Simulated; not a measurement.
## Run report: CH8N2OSi, molecular dynamics (part 1 of 3)

- system: CH8N2OSi
- method: UKS PBE-D4/6-31G*

It belongs to a series of runs on one base structure; here: dynamics from the highest image of the converged band. Figures and captions count atoms from 1; the log counts them from 0 in places.

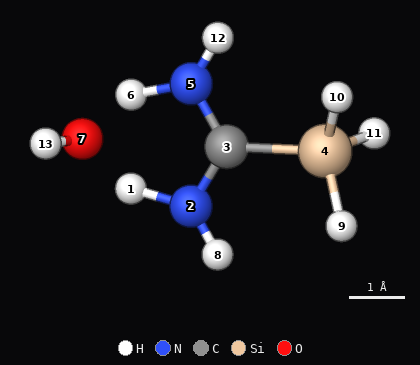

**Figure 1.** The structure as given in the input (ball-and-stick view, seen at a tilt; atoms are numbered from 1 in the order of the input). Bond lengths as drawn: C–N 1.34 Å, C–Si 1.91 Å, H–N 1.02 to 1.23 Å, H–O 0.98 Å and H–Si 1.50 Å.

**The input**
```yaml
crystal:
  periodic: [false, false, false]
  atoms:
    - { symbol: H, position_ang: [0.473008, 1.378738, 1.240127] }
    - { symbol: "N", position_ang: [0.047236, 0.223691, 1.22356] }
    - { symbol: C, position_ang: [-0.088236, -0.170705, -0.046209] }
    - { symbol: Si, position_ang: [-0.862139, -1.861529, -0.484378] }
    - { symbol: "N", position_ang: [0.298965, 0.687067, -0.994951] }
    - { symbol: H, position_ang: [0.664197, 1.734307, -0.462108] }
    - { symbol: O, position_ang: [0.878418, 2.458925, 0.612962] }
    - { symbol: H, position_ang: [-0.250613, -0.418269, 1.956619] }
    - { symbol: H, position_ang: [-0.719716, -2.790345, 0.683331] }
    - { symbol: H, position_ang: [-0.172121, -2.433856, -1.68542] }
    - { symbol: H, position_ang: [-2.315595, -1.680596, -0.797992] }
    - { symbol: H, position_ang: [0.194136, 0.404693, -1.968529] }
    - { symbol: H, position_ang: [1.852359, 2.467877, 0.723092] }
magnetization:
  spin_polarized: true
basis:
  gaussian: { orbitals: "6-31G*" }
hamiltonian:
  xc: pbe
  dispersion: d4
md:
  timestep: 0.5
  n_steps: 200
  ensemble: nve
  temperature: 100.0
  initial_velocities: maxwell_boltzmann
  seed: 3644
```

Hardware: 4 threads of Arm Neoverse N1, 16 GiB of memory available, shared host.

Run as:
```bash
dft run input.yaml --threads 4 --pin off --max-ram 5120MiB --backend cpu --events-out ev --progress --plain --runs-dir out
```

**What the program printed**
```
Engine: dft, aarch64-unknown-linux-gnu
Functional definition: PBE
  parameter kappa = 0.804
  parameter beta = 0.06672455060314922
  exchange = pbe_x(kappa = kappa, mu = beta*pi^2/3)
  correlation = pbe_c(beta = beta)
1228 factors; their error is unknown
mean field evaluation 1: about -14047.9726 eV, gradient 5.3e1 eV
mean field evaluation 2: about -13932.7673 eV, gradient 1.4e2 eV
mean field evaluation 4: about -14058.4289 eV, gradient 1.2e1 eV
mean field evaluation 8: about -14059.0865 eV, gradient 4.5e-1 eV
mean field evaluation 16: about -14059.0115 eV, gradient 2.0e-4 eV
mean field -14059.01148720 eV, -516.6591426144 hartree, gradient 2.1e-5 eV, S^2 0.000000; 0 other end points of the search recorded, 0 dependent functions left out
the calculation of the forces begins
reference -14059.01152038 eV, -516.6591438336 hartree; 25, 25 occupied and 70, 70 virtual orbitals, 1228 factors
md step     0: t =     0.00 fs  T =   100.0 K  F+E_penalty+E_count = -14059.25958412 eV  E_kin = 0.142186 eV  conserved = -14059.11739812 eV  (32 SCF iters)
these checks for a lower state are left out or cut short: starts, cluster_reference, orbital_swaps, neighbouring_geometries, increment
1228 factors; their error is unknown
mean field -14059.00869032 eV, -516.6590398308 hartree, gradient 2.6e-5 eV, S^2 0.000000; 0 other end points of the search recorded, 0 dependent functions left out
the calculation of the forces begins
reference -14059.00872352 eV, -516.6590410511 hartree; 25, 25 occupied and 70, 70 virtual orbitals, 1228 factors
md step     1: t =     0.50 fs  T =    98.1 K  F+E_penalty+E_count = -14059.25684221 eV  E_kin = 0.139495 eV  conserved = -14059.11734702 eV  (34 SCF iters)
[... from here on the SCF iterations and repeated set-up lines of each step are left out, up to the last step ...]
md step     2: t =     1.00 fs  T =    92.8 K  F+E_penalty+E_count = -14059.24922741 eV  E_kin = 0.132008 eV  conserved = -14059.11721925 eV  (34 SCF iters)
md step     3: t =     1.50 fs  T =    85.6 K  F+E_penalty+E_count = -14059.23872782 eV  E_kin = 0.121665 eV  conserved = -14059.11706301 eV  (35 SCF iters)
md step     4: t =     2.00 fs  T =    78.0 K  F+E_penalty+E_count = -14059.22778251 eV  E_kin = 0.110849 eV  conserved = -14059.11693394 eV  (35 SCF iters)
md step     5: t =     2.50 fs  T =    71.4 K  F+E_penalty+E_count = -14059.21841377 eV  E_kin = 0.101541 eV  conserved = -14059.11687276 eV  (35 SCF iters)
md step     6: t =     3.00 fs  T =    66.6 K  F+E_penalty+E_count = -14059.21159195 eV  E_kin = 0.094703 eV  conserved = -14059.11688917 eV  (28 SCF iters)
md step     7: t =     3.50 fs  T =    63.4 K  F+E_penalty+E_count = -14059.20707828 eV  E_kin = 0.090117 eV  conserved = -14059.11696102 eV  (35 SCF iters)
md step     8: t =     4.00 fs  T =    61.0 K  F+E_penalty+E_count = -14059.20376990 eV  E_kin = 0.086724 eV  conserved = -14059.11704583 eV  (35 SCF iters)
md step     9: t =     4.50 fs  T =    58.6 K  F+E_penalty+E_count = -14059.20036248 eV  E_kin = 0.083263 eV  conserved = -14059.11709948 eV  (35 SCF iters)
md step    10: t =     5.00 fs  T =    55.5 K  F+E_penalty+E_count = -14059.19604136 eV  E_kin = 0.078948 eV  conserved = -14059.11709302 eV  (35 SCF iters)
md step    11: t =     5.50 fs  T =    52.0 K  F+E_penalty+E_count = -14059.19093489 eV  E_kin = 0.073912 eV  conserved = -14059.11702320 eV  (34 SCF iters)
md step    12: t =     6.00 fs  T =    48.7 K  F+E_penalty+E_count = -14059.18615388 eV  E_kin = 0.069237 eV  conserved = -14059.11691688 eV  (35 SCF iters)
md step    13: t =     6.50 fs  T =    46.8 K  F+E_penalty+E_count = -14059.18336345 eV  E_kin = 0.066541 eV  conserved = -14059.11682286 eV  (35 SCF iters)
md step    14: t =     7.00 fs  T =    47.3 K  F+E_penalty+E_count = -14059.18402139 eV  E_kin = 0.067231 eV  conserved = -14059.11679055 eV  (34 SCF iters)
md step    15: t =     7.50 fs  T =    50.5 K  F+E_penalty+E_count = -14059.18861984 eV  E_kin = 0.071777 eV  conserved = -14059.11684242 eV  (34 SCF iters)
md step    16: t =     8.00 fs  T =    55.8 K  F+E_penalty+E_count = -14059.19634765 eV  E_kin = 0.079390 eV  conserved = -14059.11695767 eV  (34 SCF iters)
md step    17: t =     8.50 fs  T =    62.1 K  F+E_penalty+E_count = -14059.20541358 eV  E_kin = 0.088332 eV  conserved = -14059.11708139 eV  (34 SCF iters)
md step    18: t =     9.00 fs  T =    68.0 K  F+E_penalty+E_count = -14059.21389695 eV  E_kin = 0.096745 eV  conserved = -14059.11715215 eV  (33 SCF iters)
md step    19: t =     9.50 fs  T =    72.8 K  F+E_penalty+E_count = -14059.22069568 eV  E_kin = 0.103562 eV  conserved = -14059.11713330 eV  (33 SCF iters)
md step    20: t =    10.00 fs  T =    76.7 K  F+E_penalty+E_count = -14059.22610120 eV  E_kin = 0.109072 eV  conserved = -14059.11702877 eV  (33 SCF iters)
md step    21: t =    10.50 fs  T =    80.8 K  F+E_penalty+E_count = -14059.23174915 eV  E_kin = 0.114869 eV  conserved = -14059.11687998 eV  (33 SCF iters)
md step    22: t =    11.00 fs  T =    86.7 K  F+E_penalty+E_count = -14059.23999072 eV  E_kin = 0.123243 eV  conserved = -14059.11674763 eV  (33 SCF iters)
md step    23: t =    11.50 fs  T =    95.8 K  F+E_penalty+E_count = -14059.25296348 eV  E_kin = 0.136276 eV  conserved = -14059.11668778 eV  (33 SCF iters)
md step    24: t =    12.00 fs  T =   109.0 K  F+E_penalty+E_count = -14059.27172785 eV  E_kin = 0.154993 eV  conserved = -14059.11673443 eV  (33 SCF iters)
md step    25: t =    12.50 fs  T =   125.8 K  F+E_penalty+E_count = -14059.29575103 eV  E_kin = 0.178857 eV  conserved = -14059.11689436 eV  (33 SCF iters)
md step    26: t =    13.00 fs  T =   144.7 K  F+E_penalty+E_count = -14059.32283146 eV  E_kin = 0.205680 eV  conserved = -14059.11715189 eV  (33 SCF iters)
md step    27: t =    13.50 fs  T =   163.1 K  F+E_penalty+E_count = -14059.34938985 eV  E_kin = 0.231913 eV  conserved = -14059.11747654 eV  (32 SCF iters)
md step    28: t =    14.00 fs  T =   178.1 K  F+E_penalty+E_count = -14059.37100810 eV  E_kin = 0.253184 eV  conserved = -14059.11782387 eV  (32 SCF iters)
md step    29: t =    14.50 fs  T =   186.4 K  F+E_penalty+E_count = -14059.38319159 eV  E_kin = 0.265066 eV  conserved = -14059.11812579 eV  (33 SCF iters)
md step    30: t =    15.00 fs  T =   185.8 K  F+E_penalty+E_count = -14059.38247442 eV  E_kin = 0.264197 eV  conserved = -14059.11827751 eV  (32 SCF iters)
md step    31: t =    15.50 fs  T =   175.7 K  F+E_penalty+E_count = -14059.36798873 eV  E_kin = 0.249836 eV  conserved = -14059.11815263 eV  (34 SCF iters)
md step    32: t =    16.00 fs  T =   158.6 K  F+E_penalty+E_count = -14059.34321302 eV  E_kin = 0.225540 eV  conserved = -14059.11767285 eV  (34 SCF iters)
md step    33: t =    16.50 fs  T =   140.6 K  F+E_penalty+E_count = -14059.31682075 eV  E_kin = 0.199890 eV  conserved = -14059.11693106 eV  (34 SCF iters)
md step    34: t =    17.00 fs  T =   129.9 K  F+E_penalty+E_count = -14059.30092757 eV  E_kin = 0.184668 eV  conserved = -14059.11626000 eV  (34 SCF iters)
md step    35: t =    17.50 fs  T =   133.5 K  F+E_penalty+E_count = -14059.30597049 eV  E_kin = 0.189883 eV  conserved = -14059.11608714 eV  (34 SCF iters)
md step    36: t =    18.00 fs  T =   153.3 K  F+E_penalty+E_count = -14059.33450213 eV  E_kin = 0.217906 eV  conserved = -14059.11659617 eV  (35 SCF iters)
md step    37: t =    18.50 fs  T =   183.7 K  F+E_penalty+E_count = -14059.37867211 eV  E_kin = 0.261142 eV  conserved = -14059.11752972 eV  (34 SCF iters)
md step    38: t =    19.00 fs  T =   215.0 K  F+E_penalty+E_count = -14059.42405414 eV  E_kin = 0.305667 eV  conserved = -14059.11838752 eV  (34 SCF iters)
md step    39: t =    19.50 fs  T =   237.9 K  F+E_penalty+E_count = -14059.45702783 eV  E_kin = 0.338223 eV  conserved = -14059.11880469 eV  (35 SCF iters)
md step    40: t =    20.00 fs  T =   247.3 K  F+E_penalty+E_count = -14059.47036938 eV  E_kin = 0.351640 eV  conserved = -14059.11872934 eV  (35 SCF iters)
md step    41: t =    20.50 fs  T =   243.3 K  F+E_penalty+E_count = -14059.46432968 eV  E_kin = 0.345997 eV  conserved = -14059.11833299 eV  (33 SCF iters)
md step    42: t =    21.00 fs  T =   229.6 K  F+E_penalty+E_count = -14059.44429354 eV  E_kin = 0.326460 eV  conserved = -14059.11783309 eV  (34 SCF iters)
md step    43: t =    21.50 fs  T =   211.1 K  F+E_penalty+E_count = -14059.41755557 eV  E_kin = 0.300175 eV  conserved = -14059.11738066 eV  (35 SCF iters)
md step    44: t =    22.00 fs  T =   192.6 K  F+E_penalty+E_count = -14059.39095506 eV  E_kin = 0.273917 eV  conserved = -14059.11703839 eV  (35 SCF iters)
md step    45: t =    22.50 fs  T =   177.9 K  F+E_penalty+E_count = -14059.36979261 eV  E_kin = 0.252981 eV  conserved = -14059.11681155 eV  (34 SCF iters)
md step    46: t =    23.00 fs  T =   169.5 K  F+E_penalty+E_count = -14059.35764192 eV  E_kin = 0.240957 eV  conserved = -14059.11668475 eV  (34 SCF iters)
md step    47: t =    23.50 fs  T =   168.7 K  F+E_penalty+E_count = -14059.35651878 eV  E_kin = 0.239873 eV  conserved = -14059.11664562 eV  (34 SCF iters)
md step    48: t =    24.00 fs  T =   176.1 K  F+E_penalty+E_count = -14059.36704052 eV  E_kin = 0.250346 eV  conserved = -14059.11669460 eV  (34 SCF iters)
md step    49: t =    24.50 fs  T =   191.0 K  F+E_penalty+E_count = -14059.38841533 eV  E_kin = 0.271569 eV  conserved = -14059.11684636 eV  (34 SCF iters)
md step    50: t =    25.00 fs  T =   211.8 K  F+E_penalty+E_count = -14059.41823787 eV  E_kin = 0.301114 eV  conserved = -14059.11712390 eV  (34 SCF iters)
md step    51: t =    25.50 fs  T =   235.4 K  F+E_penalty+E_count = -14059.45219827 eV  E_kin = 0.334658 eV  conserved = -14059.11754007 eV  (33 SCF iters)
md step    52: t =    26.00 fs  T =   257.4 K  F+E_penalty+E_count = -14059.48400153 eV  E_kin = 0.365938 eV  conserved = -14059.11806391 eV  (33 SCF iters)
md step    53: t =    26.50 fs  T =   272.5 K  F+E_penalty+E_count = -14059.50599194 eV  E_kin = 0.387407 eV  conserved = -14059.11858484 eV  (32 SCF iters)
md step    54: t =    27.00 fs  T =   275.8 K  F+E_penalty+E_count = -14059.51098395 eV  E_kin = 0.392084 eV  conserved = -14059.11889957 eV  (33 SCF iters)
md step    55: t =    27.50 fs  T =   264.9 K  F+E_penalty+E_count = -14059.49540290 eV  E_kin = 0.376642 eV  conserved = -14059.11876140 eV  (33 SCF iters)
md step    56: t =    28.00 fs  T =   242.5 K  F+E_penalty+E_count = -14059.46285147 eV  E_kin = 0.344817 eV  conserved = -14059.11803413 eV  (34 SCF iters)
md step    57: t =    28.50 fs  T =   217.2 K  F+E_penalty+E_count = -14059.42571493 eV  E_kin = 0.308795 eV  conserved = -14059.11692002 eV  (35 SCF iters)
md step    58: t =    29.00 fs  T =   200.8 K  F+E_penalty+E_count = -14059.40160463 eV  E_kin = 0.285572 eV  conserved = -14059.11603228 eV  (35 SCF iters)
md step    59: t =    29.50 fs  T =   202.6 K  F+E_penalty+E_count = -14059.40406749 eV  E_kin = 0.288058 eV  conserved = -14059.11600925 eV  (34 SCF iters)
md step    60: t =    30.00 fs  T =   222.6 K  F+E_penalty+E_count = -14059.43336835 eV  E_kin = 0.316468 eV  conserved = -14059.11690050 eV  (35 SCF iters)
md step    61: t =    30.50 fs  T =   251.6 K  F+E_penalty+E_count = -14059.47581944 eV  E_kin = 0.357728 eV  conserved = -14059.11809122 eV  (35 SCF iters)
md step    62: t =    31.00 fs  T =   276.9 K  F+E_penalty+E_count = -14059.51264774 eV  E_kin = 0.393756 eV  conserved = -14059.11889201 eV  (34 SCF iters)
md step    63: t =    31.50 fs  T =   289.2 K  F+E_penalty+E_count = -14059.53030192 eV  E_kin = 0.411263 eV  conserved = -14059.11903908 eV  (34 SCF iters)
md step    64: t =    32.00 fs  T =   285.7 K  F+E_penalty+E_count = -14059.52494163 eV  E_kin = 0.406273 eV  conserved = -14059.11866870 eV  (34 SCF iters)
md step    65: t =    32.50 fs  T =   269.3 K  F+E_penalty+E_count = -14059.50093070 eV  E_kin = 0.382879 eV  conserved = -14059.11805207 eV  (34 SCF iters)
md step    66: t =    33.00 fs  T =   245.8 K  F+E_penalty+E_count = -14059.46695474 eV  E_kin = 0.349544 eV  conserved = -14059.11741053 eV  (34 SCF iters)
md step    67: t =    33.50 fs  T =   222.0 K  F+E_penalty+E_count = -14059.43257269 eV  E_kin = 0.315699 eV  conserved = -14059.11687382 eV  (35 SCF iters)
md step    68: t =    34.00 fs  T =   203.6 K  F+E_penalty+E_count = -14059.40603182 eV  E_kin = 0.289526 eV  conserved = -14059.11650534 eV  (35 SCF iters)
md step    69: t =    34.50 fs  T =   194.7 K  F+E_penalty+E_count = -14059.39310248 eV  E_kin = 0.276770 eV  conserved = -14059.11633215 eV  (35 SCF iters)
md step    70: t =    35.00 fs  T =   197.0 K  F+E_penalty+E_count = -14059.39652587 eV  E_kin = 0.280165 eV  conserved = -14059.11636118 eV  (35 SCF iters)
md step    71: t =    35.50 fs  T =   210.5 K  F+E_penalty+E_count = -14059.41586153 eV  E_kin = 0.299283 eV  conserved = -14059.11657832 eV  (35 SCF iters)
md step    72: t =    36.00 fs  T =   232.6 K  F+E_penalty+E_count = -14059.44772456 eV  E_kin = 0.330779 eV  conserved = -14059.11694525 eV  (35 SCF iters)
md step    73: t =    36.50 fs  T =   259.5 K  F+E_penalty+E_count = -14059.48644474 eV  E_kin = 0.369043 eV  conserved = -14059.11740190 eV  (35 SCF iters)
md step    74: t =    37.00 fs  T =   286.4 K  F+E_penalty+E_count = -14059.52508927 eV  E_kin = 0.407211 eV  conserved = -14059.11787808 eV  (34 SCF iters)
md step    75: t =    37.50 fs  T =   308.3 K  F+E_penalty+E_count = -14059.55664538 eV  E_kin = 0.438334 eV  conserved = -14059.11831133 eV  (34 SCF iters)
md step    76: t =    38.00 fs  T =   321.0 K  F+E_penalty+E_count = -14059.57509660 eV  E_kin = 0.456448 eV  conserved = -14059.11864833 eV  (34 SCF iters, 3 dispersion substeps)
md step    77: t =    38.50 fs  T =   321.8 K  F+E_penalty+E_count = -14059.57636567 eV  E_kin = 0.457557 eV  conserved = -14059.11880901 eV  (33 SCF iters, 3 dispersion substeps)
md step    78: t =    39.00 fs  T =   310.2 K  F+E_penalty+E_count = -14059.55963747 eV  E_kin = 0.441005 eV  conserved = -14059.11863275 eV  (34 SCF iters, 3 dispersion substeps)
md step    79: t =    39.50 fs  T =   289.6 K  F+E_penalty+E_count = -14059.52964726 eV  E_kin = 0.411701 eV  conserved = -14059.11794615 eV  (33 SCF iters, 3 dispersion substeps)
md step    80: t =    40.00 fs  T =   268.5 K  F+E_penalty+E_count = -14059.49865530 eV  E_kin = 0.381778 eV  conserved = -14059.11687755 eV  (35 SCF iters, 3 dispersion substeps)
md step    81: t =    40.50 fs  T =   258.5 K  F+E_penalty+E_count = -14059.48367350 eV  E_kin = 0.367564 eV  conserved = -14059.11610982 eV  (35 SCF iters, 3 dispersion substeps)
md step    82: t =    41.00 fs  T =   267.1 K  F+E_penalty+E_count = -14059.49616646 eV  E_kin = 0.379766 eV  conserved = -14059.11640045 eV  (35 SCF iters, 3 dispersion substeps)
md step    83: t =    41.50 fs  T =   291.0 K  F+E_penalty+E_count = -14059.53148294 eV  E_kin = 0.413829 eV  conserved = -14059.11765413 eV  (35 SCF iters, 3 dispersion substeps)
md step    84: t =    42.00 fs  T =   317.5 K  F+E_penalty+E_count = -14059.57043360 eV  E_kin = 0.451510 eV  conserved = -14059.11892351 eV  (35 SCF iters, 3 dispersion substeps)
md step    85: t =    42.50 fs  T =   333.0 K  F+E_penalty+E_count = -14059.59286644 eV  E_kin = 0.473458 eV  conserved = -14059.11940815 eV  (34 SCF iters, 3 dispersion substeps)
md step    86: t =    43.00 fs  T =   331.0 K  F+E_penalty+E_count = -14059.58970102 eV  E_kin = 0.470654 eV  conserved = -14059.11904664 eV  (34 SCF iters, 3 dispersion substeps)
md step    87: t =    43.50 fs  T =   314.0 K  F+E_penalty+E_count = -14059.56464691 eV  E_kin = 0.446396 eV  conserved = -14059.11825129 eV  (34 SCF iters, 3 dispersion substeps)
md step    88: t =    44.00 fs  T =   289.2 K  F+E_penalty+E_count = -14059.52861320 eV  E_kin = 0.411166 eV  conserved = -14059.11744717 eV  (34 SCF iters, 3 dispersion substeps)
md step    89: t =    44.50 fs  T =   264.8 K  F+E_penalty+E_count = -14059.49334063 eV  E_kin = 0.376473 eV  conserved = -14059.11686730 eV  (35 SCF iters, 3 dispersion substeps)
md step    90: t =    45.00 fs  T =   246.9 K  F+E_penalty+E_count = -14059.46761338 eV  E_kin = 0.351049 eV  conserved = -14059.11656410 eV  (35 SCF iters, 3 dispersion substeps)
md step    91: t =    45.50 fs  T =   238.9 K  F+E_penalty+E_count = -14059.45617486 eV  E_kin = 0.339683 eV  conserved = -14059.11649180 eV  (35 SCF iters, 3 dispersion substeps)
md step    92: t =    46.00 fs  T =   241.7 K  F+E_penalty+E_count = -14059.46023735 eV  E_kin = 0.343659 eV  conserved = -14059.11657854 eV  (35 SCF iters, 3 dispersion substeps)
md step    93: t =    46.50 fs  T =   254.4 K  F+E_penalty+E_count = -14059.47849696 eV  E_kin = 0.361726 eV  conserved = -14059.11677109 eV  (35 SCF iters, 3 dispersion substeps)
md step    94: t =    47.00 fs  T =   274.9 K  F+E_penalty+E_count = -14059.50794369 eV  E_kin = 0.390890 eV  conserved = -14059.11705392 eV  (35 SCF iters, 3 dispersion substeps)
md step    95: t =    47.50 fs  T =   300.1 K  F+E_penalty+E_count = -14059.54414409 eV  E_kin = 0.426696 eV  conserved = -14059.11744827 eV  (35 SCF iters, 3 dispersion substeps)
md step    96: t =    48.00 fs  T =   325.7 K  F+E_penalty+E_count = -14059.58103001 eV  E_kin = 0.463047 eV  conserved = -14059.11798262 eV  (35 SCF iters, 3 dispersion substeps)
md step    97: t =    48.50 fs  T =   346.1 K  F+E_penalty+E_count = -14059.61066329 eV  E_kin = 0.492038 eV  conserved = -14059.11862566 eV  (34 SCF iters, 3 dispersion substeps)
md step    98: t =    49.00 fs  T =   355.0 K  F+E_penalty+E_count = -14059.62400461 eV  E_kin = 0.504818 eV  conserved = -14059.11918630 eV  (34 SCF iters, 3 dispersion substeps)
md step    99: t =    49.50 fs  T =   348.0 K  F+E_penalty+E_count = -14059.61407418 eV  E_kin = 0.494806 eV  conserved = -14059.11926785 eV  (33 SCF iters, 3 dispersion substeps)
md step   100: t =    50.00 fs  T =   325.9 K  F+E_penalty+E_count = -14059.58181622 eV  E_kin = 0.463332 eV  conserved = -14059.11848378 eV  (35 SCF iters, 3 dispersion substeps)
md step   101: t =    50.50 fs  T =   298.2 K  F+E_penalty+E_count = -14059.54107346 eV  E_kin = 0.424064 eV  conserved = -14059.11700942 eV  (35 SCF iters, 3 dispersion substeps)
md step   102: t =    51.00 fs  T =   280.7 K  F+E_penalty+E_count = -14059.51494058 eV  E_kin = 0.399073 eV  conserved = -14059.11586732 eV  (35 SCF iters, 3 dispersion substeps)
md step   103: t =    51.50 fs  T =   284.5 K  F+E_penalty+E_count = -14059.52055646 eV  E_kin = 0.404474 eV  conserved = -14059.11608231 eV  (35 SCF iters, 3 dispersion substeps)
md step   104: t =    52.00 fs  T =   307.5 K  F+E_penalty+E_count = -14059.55465759 eV  E_kin = 0.437195 eV  conserved = -14059.11746265 eV  (35 SCF iters, 3 dispersion substeps)
md step   105: t =    52.50 fs  T =   335.7 K  F+E_penalty+E_count = -14059.59622655 eV  E_kin = 0.477385 eV  conserved = -14059.11884174 eV  (34 SCF iters, 3 dispersion substeps)
md step   106: t =    53.00 fs  T =   354.3 K  F+E_penalty+E_count = -14059.62307903 eV  E_kin = 0.503697 eV  conserved = -14059.11938218 eV  (34 SCF iters, 3 dispersion substeps)
```

Timing: the PBE-D4/6-31G* dynamics run behind this (13 atoms in its input) needed 9.3 min of wall time on 4 threads of Arm Neoverse N1. The machine was shared with other jobs. The program was a development build.
